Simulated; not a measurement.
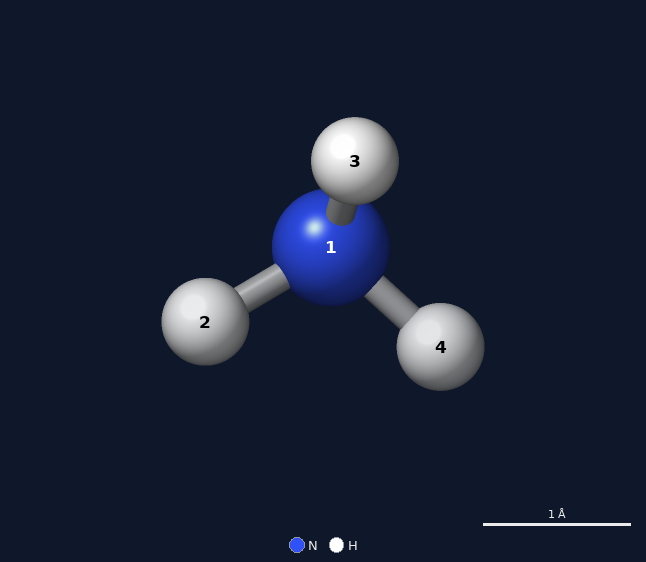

The atoms are numbered. Computed geometry: PBE0-D4/def2-TZVP optimisation.

What are the angles H2–N1–H3?

```
   angle  degrees
H2–N1–H3    107.1
```

The PBE0-D4/def2-TZVP relaxation behind this (4 atoms in its input) took 0.75 s on 4 threads of Arm Neoverse V2. The host was shared with other jobs. The program was a development build.
